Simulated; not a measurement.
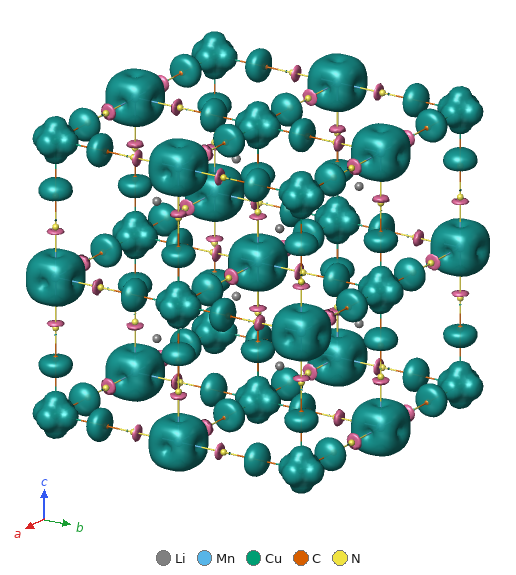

Figure 1: Li2MnCuC6N6. Isosurfaces of the spin density at +0.03 (teal) and −0.03 e/Å³ (pink), seen at an oblique angle. Sticks mark near contacts.

Space group Fm-3m; a structure generated by program, which may or may not match a known phase; spin-polarised.

All numbers below come from DFT PBE, scalar-relativistic, plane waves, PAW.

In a PAW calculation such maps are meaningful between the atoms, not at the nuclei.

Li2MnCuC6N6, 64 atoms, a = 10.46 Å, b = 10.46 Å, c = 10.46 Å, α = 90.00°, β = 90.00°, γ = 90.00°.

> Which atoms carry the moments, and with what signs?

The largest spin moments sit on Mn: +1.0 μB (×4); Cu: +0.5 μB (×4) in one cell of 64 atoms: parallel main moments (a ferromagnetic arrangement) in this solution. The cell of the calculation (16 atoms) carries 2.0 μB of net spin moment.

The PBE cell relaxation behind this (16 atoms in its input) took 3 min of wall time on one thread of Intel Xeon 6975P-C (Granite Rapids), with a peak memory of 1.1 GiB. The host was shared, and the program was a development build.
